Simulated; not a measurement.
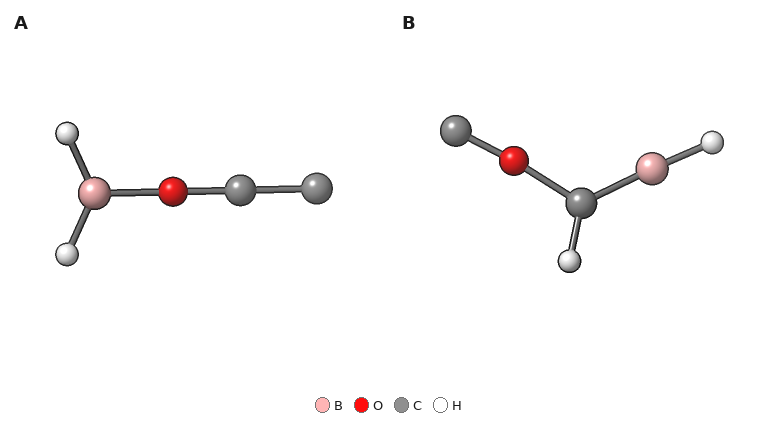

2 stationary structures of one formula. State: charge +1, singlet. Geometries: PBE0-D4/def2-TZVP. Electronic energies: RHF-CCSD(T) (frozen core)/def2-TZVPP, without zero-point energy. No frequency run is at hand to confirm each as a minimum.

> Which is lowest in energy, and by how much?

B is lowest (Cs); A lies 202.1 kJ/mol above it.

Run times: of two timed runs behind this (CCSD(T)/def2-TZVPP), the shorter took 17 s of wall time and the longer 21 s, on 2 threads of Arm Neoverse V1. Shared hosts; development build.
